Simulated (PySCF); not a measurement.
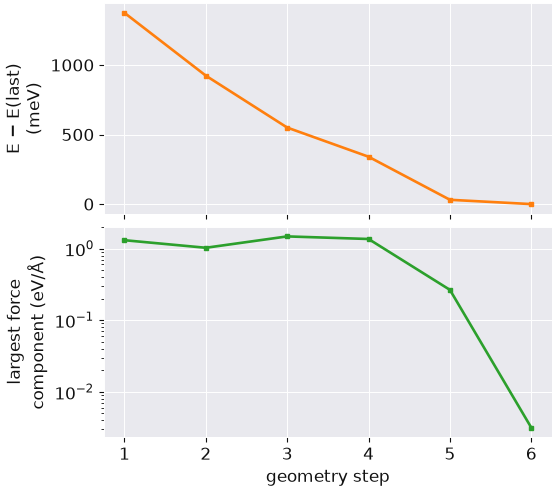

History of a geometry optimisation. The start has point group C2v, which is kept. A held symmetry can leave a saddle point.

System: IS2- molecule (charge −1).
Method: RKS-based PBE0, I def2-TZVPD with ECP28, S def2-TZVPD; non-relativistic Hamiltonian with scalar-relativistic core potentials; density fitting (PySCF).

Q: How did it end, and what did it gain?

A: The optimisation met its thresholds at geometry 6, counting the start as the first. The energy fell by about 1400 meV from the first step to the last. The largest force component goes from about 1.3 eV/Å at the start to 3 × 10⁻³ eV/Å at the end.

Time and hardware: the PySCF run behind this (3 atoms in its input) needed 13 s (wall time) on 4 threads (processor not recorded).
